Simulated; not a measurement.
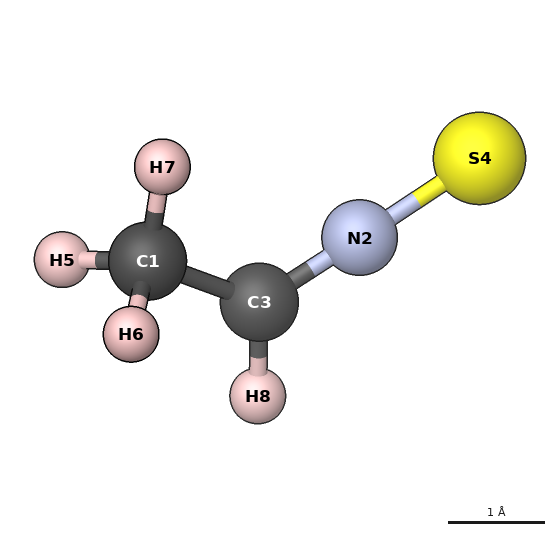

Numbered structure. State: charge +1, singlet. Computed geometry: PBE-D4/def2-SVP optimisation. No frequency run is at hand to confirm it as a minimum.

Which atoms are bonded, and how long are the bonds?

```
 bond  length (Å)
C1–C3       1.501
C1–H5       1.111
C1–H6       1.111
C1–H7       1.104
N2–C3       1.266
N2–S4       1.523
C3–H8       1.115
```

Time and hardware: the run behind this (8 atoms in its input) needed 19 s (wall time) on 2 threads of Arm Neoverse N1. The host was shared, and the program was a development build.
